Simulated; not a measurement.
**Stack of 1T-ZrSSe under alpha-Al2Se3 ferroelectric layer, shifted by a third of the diagonal in a perpendicular field**

What dipole does a perpendicular field induce in the stack of 1T-ZrSSe under alpha-Al2Se3 ferroelectric layer, shifted by a third of the diagonal, and does the gap follow? A positive field points along +c.

Calculated with an electronic-structure code; plane-wave DFT, PBE-D3(BJ), built-in PAW.

## (1) Set-up

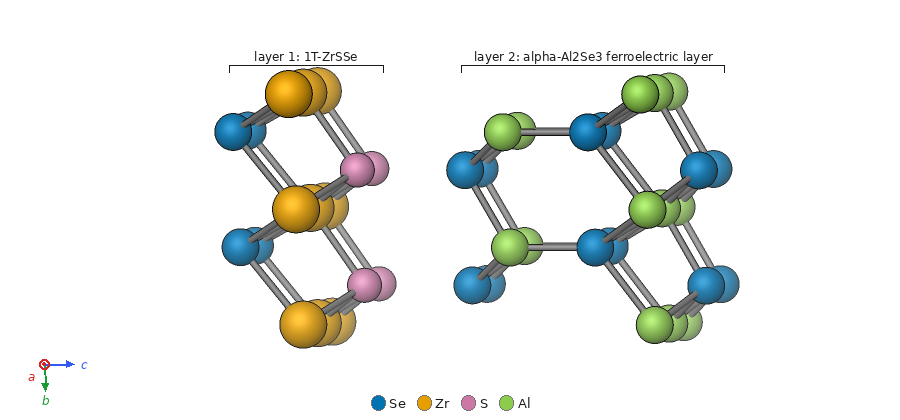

Start, viewed from the side, with the c axis across the page; selenium blue, zirconium orange, sulfur pink, aluminium green. 2×2×1 cells are drawn. Some periodic images of atoms are drawn too.

The cell holds 8 atoms: 4 Se, 1 Zr, 1 S and 2 Al. Cell: a = 3.765 Å, b = 3.765 Å, c = 56.964 Å, α = 90.0°, β = 90.0°, γ = 120.0°. Regions: layer 1: 1T-ZrSSe, 3 atoms (1 Se, 1 Zr and 1 S); layer 2: alpha-Al2Se3 ferroelectric layer, 5 atoms (3 Se and 2 Al). Vacuum lies along c.

## (2) Relaxation

The starting cell is a guess, so the in-plane lattice and the atoms are relaxed first, with the slab cut off from its images along the normal.

input.yaml reads:

```yaml
crystal:
  lattice:
    - [3.765, 0.0, 0.0]
    - [-1.8825, 3.2605856452, 0.0]
    - [0.0, 0.0, 56.9643762401]
  atoms:
    - { symbol: Se, position: [0.6666666667, 0.3333333333, 0.3862062828] }
    - { symbol: Zr, position: [0.0, 0.0, 0.417360503] }
    - { symbol: S, position: [0.3333333333, 0.6666666667, 0.4441768602] }
    - { symbol: Se, position: [0.3333333333, 0.6666666667, 0.4977190948] }
    - { symbol: Al, position: [0.6666666667, 0.3333333333, 0.5200134999] }
    - { symbol: Se, position: [0.6666666667, 0.3333333333, 0.5623206427] }
    - { symbol: Al, position: [0.0, 0.0, 0.5918501784] }
    - { symbol: Se, position: [0.3333333333, 0.6666666667, 0.6137937172] }
  periodic: [true, true, false]
kpoints:
  mp_grid: { grid: [12, 12, 1] }
hamiltonian:
  xc: pbe
  dispersion: d3bj
scf:
  occupations: { method: fermi_dirac, width: 0.05 }
  convergence: { dr2_threshold: 1.0e-09 }
relax:
  f_tol: 0.004
  max_steps: 90
  cell: {}
output:
  write_potential: true
  write_density: true
  volumetric_format: npy
```

On the command line:

```bash
> dft run input.yaml --threads 4 --pin off --max-ram 6144MiB --backend cpu --events-out ev --progress --plain --runs-dir out
```

Numbers of over 12 decimals in the logs are rounded to 6 here.

The log of the run:

```text
Warning: relax.cell: scf.convergence.dr2_threshold = 1e-9 eV is looser than the 1.51698288089e-10 eV advised for a relaxation that steers and ends on the stress (1e-10 eV for each atom of the cell: 8, times the square of relax.cell.stress_2d_tol = 0.05 N/m over 23.0 Å (the atoms' height at the walk's start and 5 Å past either face), 2.177e-2 GPa, over a crystal's default 0.05). What an SCF threshold leaves in a stress goes as its square root, and in the free energy as the threshold itself, and one threshold admits the most on a small cell: [figures from the program's tests cut] Set scf.convergence.dr2_threshold to 1.51698288089e-10 eV or tighter. [rest of the remark cut]
Engine: dft, x86_64-unknown-linux-gnu
Pseudopotentials: kind: paw
Pseudopotential: Se, paw, valence charge 16, recommended cutoff 420 eV (normal), Se.paw
Pseudopotential: Zr, paw, valence charge 12, recommended cutoff 420 eV (normal), Zr.paw
Pseudopotential: S, paw, valence charge 6, recommended cutoff 420 eV (normal), S.paw
Pseudopotential: Al, paw, valence charge 3, recommended cutoff 420 eV (normal), Al.paw
Functional definition: PBE
  parameter kappa = 0.804
  parameter beta = 0.066725
  exchange = pbe_x(kappa = kappa, mu = beta*pi^2/3)
  correlation = pbe_c(beta = beta)
Crystal: 8 atoms, lattice volume = 699.301 Å³
Basis set: ecut = 420 eV, 13739 PW (Γ), exchange–correlation on 54×54×768 points (8 copies of the dense FFT grid, shifted against one another)
Bands: 53, of which v1, the nominal top of the filled ones, is band 44 counted from 1 (43 counted from 0)
Symmetry: 6 space group operations
Space group: P3m1 (ITA 156), of the structure as read, at distance tolerance 8.9e-5 Å
k-points: 19 of 144 (time reversal used)
Non-local potential: Se, projectors of the file, l = 0: 2, l = 1: 2, l = 2: 3, l = 3: 1
Non-local potential: Zr, projectors of the file, l = 0: 3, l = 1: 2, l = 2: 2, l = 3: 2
Non-local potential: S, projectors of the file, l = 0: 2, l = 1: 2, l = 2: 2
Non-local potential: Al, projectors of the file, l = 0: 2, l = 1: 2, l = 2: 1
PAW form: soft (Blöchl's): semilocal exchange-correlation on the pseudo side does not see the compensation charge
PAW one-centre angular grid: Se, 590 points (default); XC on 64 Gauss nodes
PAW one-centre angular grid: Zr, 590 points (default); XC on 64 Gauss nodes
PAW one-centre angular grid: S, 110 points (default); XC on 64 Gauss nodes
PAW one-centre angular grid: Al, 110 points (default); XC on 64 Gauss nodes
Initial density: superposition of atomic densities (neutral atoms: chi_scale 0, normalization atom), corrected by the library's trained network
Initial wavefunctions: pseudopotential atomic-orbital guess
Functional: x = pbe(κ = 0.804, μ = 0.219515), c = pbe(β = 0.066725)
SCF iter   1: F=—  HF=-28047.518645 eV  |F-HF|=—  |Δ(HF+E_count)|=         —  Δρ=1.32e-3  dr2=6.76e-1  ethr=1.77e-3  ⟨swp⟩=16.8  Hψ=5711  notcnv=0  defer=5
preconditioner: auto → Resta (q_TF=auto, 1.931 Å⁻¹)  ε∞=2.2  [insulator: Δε(μ)=0.392 eV  Ē_g=8.225 eV  σ=0.050 eV  W_gap=0.96  n_scr=52 (ndim 8)  ℏωp=8.9 eV  f_vac=0.709  D(μ)=0.03/eV (n_scr^D=0)  ε∞_Penn≈2.2  vacuum switching on, ρ_ref=4.9e-3 e/Å³]
SCF iter   2: F=—  HF=-28048.611723 eV  |F-HF|=—  |Δ(HF+E_count)|=    1.09e0  Δρ=1.88e-2  dr2=1.89e2  ethr=7.68e-4  ⟨swp⟩=4.7  Hψ=1700  notcnv=0  defer=34  recentre
preconditioner: auto → LDOS  [metal: Δε(μ)=0.029 eV  Ē_g=7.806 eV  σ=0.050 eV  W_gap=0.14  n_scr=52 (ndim 8)  ℏωp=8.9 eV  f_vac=0.709  D(μ)=7.22/eV (n_scr^D=24)  β→1.0]
SCF iter   3: F=—  HF=-28047.508863 eV  |F-HF|=—  |Δ(HF+E_count)|=    1.10e0  Δρ=1.08e-3  dr2=5.75e-1  ethr=7.68e-4  ⟨swp⟩=4.0  Hψ=1620  notcnv=0  defer=23
SCF iter   4: F=—  HF=-28047.489930 eV  |F-HF|=—  |Δ(HF+E_count)|=   1.89e-2  Δρ=8.08e-4  dr2=3.87e-1  ethr=6.53e-4  ⟨swp⟩=1.5  Hψ=1172  notcnv=0  defer=27
SCF iter   5: F=—  HF=-28047.479239 eV  |F-HF|=—  |Δ(HF+E_count)|=   1.07e-2  Δρ=8.54e-4  dr2=3.32e-1  ethr=4.40e-4  ⟨swp⟩=1.8  Hψ=1127  notcnv=0  defer=36
SCF iter   6: F=—  HF=-28047.470244 eV  |F-HF|=—  |Δ(HF+E_count)|=   9.00e-3  Δρ=6.88e-4  dr2=2.34e-1  ethr=3.77e-4  ⟨swp⟩=2.1  Hψ=1121  notcnv=0  defer=38
SCF iter   7: F=—  HF=-28047.463307 eV  |F-HF|=—  |Δ(HF+E_count)|=   6.94e-3  Δρ=5.68e-4  dr2=1.74e-1  ethr=2.66e-4  ⟨swp⟩=1.7  Hψ=1190  notcnv=0  defer=50
SCF iter   8: F=—  HF=-28047.457384 eV  |F-HF|=—  |Δ(HF+E_count)|=   5.92e-3  Δρ=5.19e-4  dr2=1.22e-1  ethr=1.98e-4  ⟨swp⟩=1.8  Hψ=1052  notcnv=0  defer=50
SCF iter   9: F=—  HF=-28047.454492 eV  |F-HF|=—  |Δ(HF+E_count)|=   2.89e-3  Δρ=4.30e-4  dr2=9.33e-2  ethr=1.39e-4  ⟨swp⟩=1.6  Hψ=1018  notcnv=0  defer=50
SCF iter  10: F=—  HF=-28047.450414 eV  |F-HF|=—  |Δ(HF+E_count)|=   4.08e-3  Δρ=2.75e-4  dr2=2.75e-2  ethr=1.06e-4  ⟨swp⟩=2.1  Hψ=1096  notcnv=0  defer=50
SCF iter  11: F=—  HF=-28047.450845 eV  |F-HF|=—  |Δ(HF+E_count)|=   4.31e-4  Δρ=4.59e-4  dr2=7.96e-2  ethr=3.12e-5  ⟨swp⟩=2.5  Hψ=1365  notcnv=0  defer=46  recentre
SCF iter  12: F=—  HF=-28047.450095 eV  |F-HF|=—  |Δ(HF+E_count)|=   7.50e-4  Δρ=2.34e-4  dr2=2.64e-2  ethr=3.12e-5  ⟨swp⟩=2.2  Hψ=1119  notcnv=0  defer=46
SCF iter  13: F=—  HF=-28047.449049 eV  |F-HF|=—  |Δ(HF+E_count)|=   1.05e-3  Δρ=1.08e-4  dr2=3.41e-3  ethr=3.00e-5  ⟨swp⟩=1.8  Hψ=1045  notcnv=0  defer=45
SCF iter  14: F=—  HF=-28047.448927 eV  |F-HF|=—  |Δ(HF+E_count)|=   1.22e-4  Δρ=2.25e-5  dr2=1.21e-5  ethr=3.88e-6  ⟨swp⟩=2.0  Hψ=1287  notcnv=0  defer=43
SCF iter  15: F=—  HF=-28047.448914 eV  |F-HF|=—  |Δ(HF+E_count)|=   1.30e-5  Δρ=1.00e-5  dr2=1.79e-5  ethr=1.37e-8  ⟨swp⟩=3.3  Hψ=1640  notcnv=0  defer=43
SCF iter  16: F=—  HF=-28047.448916 eV  |F-HF|=—  |Δ(HF+E_count)|=   1.78e-6  Δρ=7.30e-6  dr2=2.09e-5  ethr=1.37e-8  ⟨swp⟩=2.1  Hψ=1177  notcnv=0  defer=43
SCF iter  17: F=—  HF=-28047.448912 eV  |F-HF|=—  |Δ(HF+E_count)|=   4.57e-6  Δρ=2.02e-6  dr2=7.44e-7  ethr=1.37e-8  ⟨swp⟩=1.4  Hψ=1010  notcnv=0  defer=43
SCF iter  18: F=—  HF=-28047.449066 eV  |F-HF|=—  |Δ(HF+E_count)|=   1.55e-4  Δρ=9.73e-7  dr2=1.61e-7  ethr=8.46e-10  ⟨swp⟩=2.5  Hψ=1286  notcnv=0  defer=43
SCF iter  19: F=—  HF=-28047.449066 eV  |F-HF|=—  |Δ(HF+E_count)|=  1.89e-10  Δρ=2.90e-7  dr2=1.98e-9  ethr=1.83e-10  ⟨swp⟩=1.8  Hψ=1122  notcnv=0  defer=43
SCF iter  20: F=—  HF=-28047.449066 eV  |F-HF|=—  |Δ(HF+E_count)|=   2.09e-9  Δρ=1.91e-7  dr2=6.77e-9  ethr=1.14e-12  ⟨swp⟩=11.7  Hψ=7074  notcnv=0
SCF iter  21: F=-28047.449066 eV  HF=-28047.449066 eV  |F-HF|=7.02e-10  |Δ(HF+E_count)|=  7.64e-11  Δρ=4.98e-8  dr2=6.79e-11  ethr=1.14e-12  ⟨swp⟩=7.8  Hψ=6017  notcnv=0
SCF 1 converged in 21 iterations: F = -28047.449066 eV  dr2 = 6.79e-11
[...]
relax step   4: F+E_penalty+E_count = -28047.94825759 eV  Δ(F+E_penalty+E_count) = +9.832e-3 eV  max|allowed force component| = 6.222e-1 eV/Å  Δτ_max = 0.0662 Å  P = -0.380 N/m  Ω = 687.902 Å³  energy of the carried Pulay correction = +3.438e-4 eV  fix = [c, alpha, beta]  (11 SCF iters, rejected (line search))
[...]
relax step   5: F+E_penalty+E_count = -28047.96927798 eV  Δ(F+E_penalty+E_count) = -1.119e-2 eV  max|allowed force component| = 1.087e-1 eV/Å  Δτ_max = 0.0318 Å  P = -0.073 N/m  Ω = 682.846 Å³  energy of the carried Pulay correction = +4.981e-4 eV  fix = [c, alpha, beta]  reactions: c -0.000 N/m  (10 SCF iters, accepted)
[...]
relax step   6: F+E_penalty+E_count = -28047.97018224 eV  Δ(F+E_penalty+E_count) = -9.043e-4 eV  max|allowed force component| = 2.565e-2 eV/Å  Δτ_max = 0.0227 Å  P = +0.055 N/m  Ω = 681.751 Å³  energy of the carried Pulay correction = +5.316e-4 eV  fix = [c, alpha, beta]  reactions: c +0.000 N/m  (10 SCF iters, accepted)
[...]
relax step   7: F+E_penalty+E_count = -28047.97026645 eV  Δ(F+E_penalty+E_count) = -8.420e-5 eV  max|allowed force component| = 3.433e-3 eV/Å  Δτ_max = 0.0112 Å  P = +0.020 N/m  Ω = 681.807 Å³  energy of the carried Pulay correction = +5.299e-4 eV  fix = [c, alpha, beta]  reactions: c +0.000 N/m  (9 SCF iters, accepted)
Basis set: ecut = 420 eV, 13379 PW (Γ), exchange–correlation on 50×50×768 points (8 copies of the dense FFT grid, shifted against one another)
Initial wavefunctions: pseudopotential atomic-orbital guess (no wavefunctions were taken with the density)
iter 1 solved again at ethr=7.89e-7 eV; its pass at ethr=3.10e-3 eV (dr2=6.94e-4 eV) is discarded
SCF iter   1: F=—  HF=-28047.969506 eV  |F-HF|=—  |Δ(HF+E_count)|=         —  Δρ=9.18e-6  dr2=9.59e-8  ethr=7.89e-7  ⟨swp⟩=6.1  Hψ=9642  notcnv=0
eigensolver tolerance schedule: the retry pair's looser diagonalisation over-reported the residual by 7243.33 of it (diagonalisation noise at an unbounded share of the residual, at the tolerance the schedule requests for it); recorded, not acted on — ethr = c·dr2/N_el stays at c = 1.0e-1
preconditioner: auto → LDOS  [insulator: Δε(μ)=0.134 eV  Ē_g=8.465 eV  σ=0.050 eV  W_gap=0.57  n_scr=34 (ndim 8)  ℏωp=9.0 eV  f_vac=0.711  D(μ)=0.78/eV (n_scr^D=8)  ε∞_Penn≈2.1  β→1.0]
SCF iter   2: F=—  HF=-28047.969741 eV  |F-HF|=—  |Δ(HF+E_count)|=   2.35e-4  Δρ=3.00e-6  dr2=1.91e-7  ethr=1.09e-10  ⟨swp⟩=5.7  Hψ=3590  notcnv=0
SCF iter   3: F=—  HF=-28047.969741 eV  |F-HF|=—  |Δ(HF+E_count)|=   6.58e-8  Δρ=1.90e-6  dr2=1.07e-7  ethr=1.09e-10  ⟨swp⟩=3.0  Hψ=2022  notcnv=0
SCF iter   4: F=—  HF=-28047.969741 eV  |F-HF|=—  |Δ(HF+E_count)|=   1.42e-8  Δρ=6.41e-7  dr2=2.54e-9  ethr=1.09e-10  ⟨swp⟩=2.9  Hψ=1681  notcnv=0
SCF iter   5: F=—  HF=-28047.969741 eV  |F-HF|=—  |Δ(HF+E_count)|=   1.80e-9  Δρ=2.60e-7  dr2=1.83e-9  ethr=1.14e-12  ⟨swp⟩=19.0  Hψ=8509  notcnv=0
SCF iter   6: F=-28047.969741 eV  HF=-28047.969741 eV  |F-HF|=5.82e-11  |Δ(HF+E_count)|=  4.22e-10  Δρ=9.47e-8  dr2=1.11e-10  ethr=1.14e-12  ⟨swp⟩=8.1  Hψ=6118  notcnv=0
SCF 8 converged in 6 iterations: F = -28047.969741 eV  dr2 = 1.11e-10
relax step   8: F+E_penalty+E_count = -28047.96974056 eV  Δ(F+E_penalty+E_count) = +5.259e-4 eV  max|allowed force component| = 3.420e-3 eV/Å  Δτ_max = 0.0000 Å  P = +0.018 N/m  Ω = 681.807 Å³  fix = [c, alpha, beta]  reactions: c +0.000 N/m  stress off target by 1.76e-2 N/m on what of the cell is left free  SCF on the basis re-selected at this cell (its energy is not comparable with the rows above)  (6 SCF iters)
basis re-selected at this cell: Δ(F+E_penalty+E_count) = +5.259e-4 eV, ΔP = -0.003 N/m vs the last step (what re-selecting the basis moved, of the pressure what is left beyond the Pulay correction that the steps carried, after the strain that the cell walked since its last selection, with what the two solves' SCF thresholds leave and, on support functions, any second-order correction that the steps lacked; it is no measure of the basis error at this ecutwfc). The dense FFT grid was sized anew with the basis: this SCF ran on 25×25×384 points, the steps before it on 27×27×384, so part of this shift can come from that change (see relax.cell in the input reference). [rest of the remark cut]
WARN: The output density's exchange-correlation potential varies sharply where the density is thin. Do not read a vacuum level from v_tot or v_xc, or from such a field of the output density. On a cell that repeats whose density bears no net charge and no dipole along the vacuum's axis use v_es (v_loc + v_h of the components); under efield.dipole_correction with no amplitude use v_es + v_field, which holds any externa [...]
SCF converged after 6 iterations
Free energy (F): -28047.969741 eV
Harris-Foulkes:  -28047.969741 eV  (|F-HF|=5.82e-11)
Internal energy: -28047.962850 eV  (E = F + TS)
E sigma→0 (E₀):  -28047.966295 eV
Entropy (-TS):   -0.006890 eV (-0.861 meV/atom)
Fermi energy:    -5.749262 eV
--- Per-component energies (eV) ---
  E_band       = -2878.121905
  E_kinetic    = 963.760764
  E_local      = -525407.950892  (includes V_loc(G=0)·N_el)
  E_nonlocal   = -2258.486792
  E_hartree    = 261885.026519
  E_xc         = -757.938116
  E_vxc        = -732.649812  (∫ρ·V_xc dr)
  E_paw        = -12131.775225  (= ΣΔE_a)
  E_vpaw       = 787.152413  (= ΣTr[D̂ρ^β])
  E_aug_tail   = -0.002348  (compensation charges beyond the density's cutoff)
  E_ewald      = 249661.723157
  E_disp       = -2.319918  (pairwise vdW)
  E_smearing   = -0.006890  (= −TS)
  E_closure    = -0.000000  (closes the sum)
  Σ components = -28047.969741   (vs F -28047.969741, Δ=0.00e0)
--- Forces (eV/Å), atoms counted from 1 ---
  atom   1  Se     0.00000000    -0.00000000    -0.00275006
  atom   2  Zr     0.00000000     0.00000000     0.00133543
  atom   3  S      0.00000000     0.00000000     0.00090613
  atom   4  Se     0.00000000     0.00000000     0.00008973
  atom   5  Al     0.00000000    -0.00000000    -0.00010984
  atom   6  Se     0.00000000     0.00000000    -0.00295866
  atom   7  Al     0.00000000     0.00000000     0.00341941
  atom   8  Se     0.00000000    -0.00000000     0.00006423
  max |Σ_I F_I| component: 3.63e-6 eV/Å
--- 2D stress c σ (N/m, compression-positive) ---
        0.017552      -0.000000       0.000000
       -0.000000       0.017552       0.000000
        0.000000       0.000000       0.000000
  P = ½ c Tr σ = 0.0176 N/m
--- Band table (eV; the first three rows and the last of 19) ---
  k-point 0: bands = [... 40 lower, -6.3292, -6.3292, -5.8722, -5.8722, -5.1067, -5.1067, -4.3594, -3.7764, ... 5 higher]
  k-point 1: bands = [... 40 lower, -6.6148, -6.5248, -6.2341, -5.8337, -5.0317, -4.8366, -4.2128, -3.3609, ... 5 higher]
  k-point 2: bands = [... 40 lower, -6.9714, -6.8994, -6.7389, -5.8684, -5.1234, -4.3605, -3.9322, -2.9702, ... 5 higher]
  k-point 18: bands = [... 40 lower, -8.3246, -8.2096, -7.9090, -6.3472, -4.3714, -3.8701, -3.7683, -3.6093, ... 5 higher]
  the weakly bound empty levels are not read free of the cell's end (no_gap_told)
--- Relaxed structure (7 steps of the walk, 6 accepted, 1 SCFs on fresh bases) ---
  F+E_penalty+E_count = -28047.96974056 eV   max|allowed force component| = 3.420e-3 eV/Å   (the final SCF, on the basis selected at the relaxed cell)
  cell:  # Å, volume = 681.8072 Å³
    - [3.717610, 0, 0]
    - [-1.858805, 3.219545, 0]
    - [0, 0, 56.9643762401]
  atoms:
    - { symbol: Se, position: [0.666667, 0.333333, 0.386505] }
    - { symbol: Zr, position: [-1.1838341139128476e-18, 0, 0.415246] }
    - { symbol: S, position: [0.333333, 0.666667, 0.439778] }
    - { symbol: Se, position: [0.333333, 0.666667, 0.502500] }
    - { symbol: Al, position: [0.666667, 0.333333, 0.522616] }
    - { symbol: Se, position: [0.666667, 0.333333, 0.563288] }
    - { symbol: Al, position: [-5.943405853971132e-19, 0, 0.590789] }
    - { symbol: Se, position: [0.333333, 0.666667, 0.612718] }
```

Elapsed: 7.2 min, on 4 threads of Intel Xeon at 2.50GHz (Skylake/Cascade Lake), shared host; peak memory 1.5 GiB; 25 min of CPU time.

Step by step:

```tsv
step	energy less that of the first step (eV)	largest force component (eV/Å)	volume (Å³)
1	0.0000	1.7894	699.30
2	-0.4553	0.3749	691.33
3	-0.5090	0.3009	688.63
4	-0.4992	0.6222	687.90
5	-0.5202	0.1087	682.85
6	-0.5211	0.0257	681.75
7	-0.5212	0.0034	681.81
8*	-0.5207	0.0034	681.81
```

Relaxation steps marked * repeat the geometry before them on a plane-wave basis chosen anew for their cell, so energy and pressure can jump there. Relaxation step 4 was tried and not accepted.

Forces are held to the 6 operations that the run works with; a distortion that breaks them can't arise in this run.

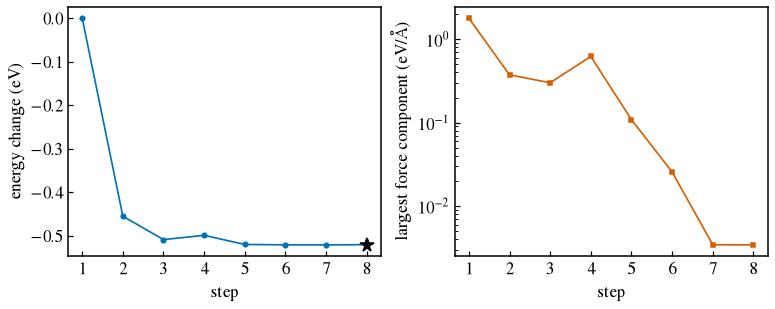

Energy and largest force along the relaxation. Stars mark steps on a basis chosen anew.

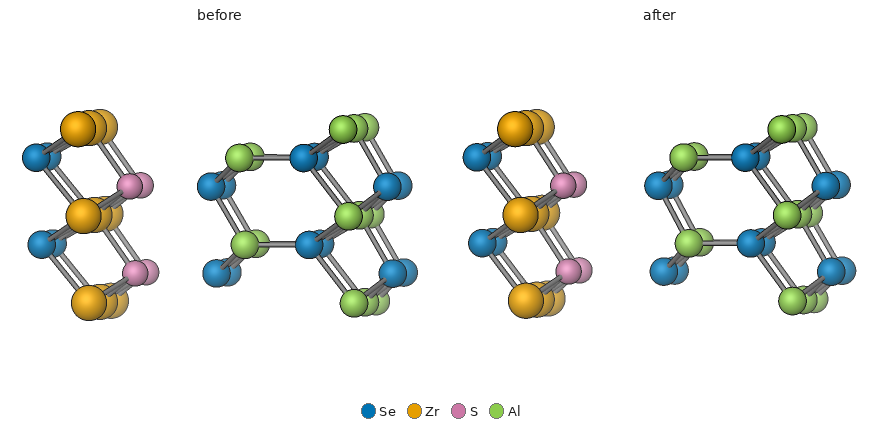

Before and after, at one scale.

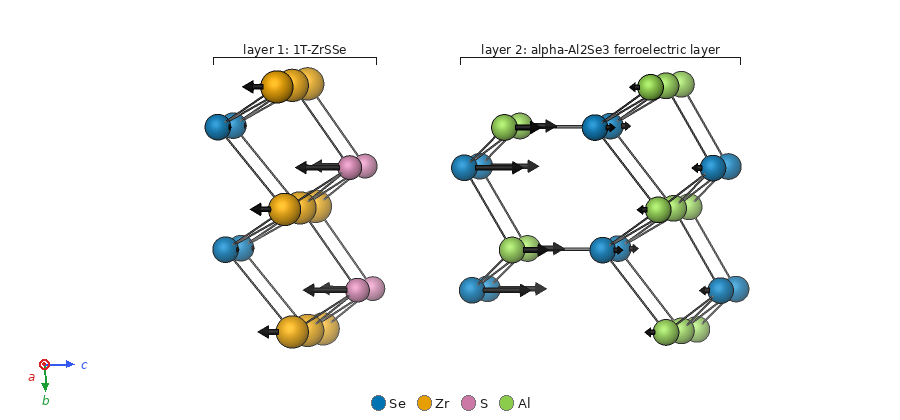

Displacements in the relaxation, exaggerated, measured against the changing cell; the longest in the cell stands for 0.27 Å. 2×2×1 cells are drawn. Some periodic images of atoms are drawn too.

```tsv
cell as run	before	after	change
a (Å)	3.765	3.718	-1.3 %
b (Å)	3.765	3.718	-1.3 %
```

The atoms that moved most (Å, along periodic axes as changes of fractional coordinates times the final cell, across vacuum about the mean position):

```tsv
atom	dx	dy	dz	length
Se4	0.000	0.000	0.272	0.272
S3	0.000	0.000	-0.251	0.251
Al5	0.000	0.000	0.148	0.148
Zr2	0.000	0.000	-0.120	0.120
Se8	0.000	0.000	-0.061	0.061
Al7	0.000	0.000	-0.060	0.060
Se6	0.000	0.000	0.055	0.055
Se1	0.000	0.000	0.017	0.017
```

The relaxed structure:

```cif
data_structure
_symmetry_space_group_name_H-M 'P 1'
_symmetry_Int_Tables_number 1
_cell_length_a 3.7176
_cell_length_b 3.7176
_cell_length_c 56.9644
_cell_angle_alpha 90.000
_cell_angle_beta 90.000
_cell_angle_gamma 120.000
_cell_volume 681.81
loop_
_atom_site_label
_atom_site_type_symbol
_atom_site_fract_x
_atom_site_fract_y
_atom_site_fract_z
_atom_site_occupancy
Se1 Se 0.66667 0.33333 0.38651 1
Zr2 Zr 0.00000 0.00000 0.41525 1
S3 S 0.33333 0.66667 0.43978 1
Se4 Se 0.33333 0.66667 0.50250 1
Al5 Al 0.66667 0.33333 0.52262 1
Se6 Se 0.66667 0.33333 0.56329 1
Al7 Al 0.00000 0.00000 0.59079 1
Se8 Se 0.33333 0.66667 0.61272 1
```

This step gave:

- energy at zero smearing: -28047.9663 eV

The lattice constant a goes from 3.765 to 3.718 Å.

[end of part 1 of 2]

[Logs are printed without paths, hosts, clocks, repeated set-up lines and the standing remarks that a program may print on its own settings, such as how far it seeks lower states.]

[Hosts, paths, dates, database ids (printed as entryN), source tags and the programs' standing remarks are cut or masked in the printed files.]

[Maps of the electrostatic potential energy from the program leave out the sawtooth potential of an applied field or a dipole correction, so their vacuum need not be flat; planar profiles and work functions include it.]
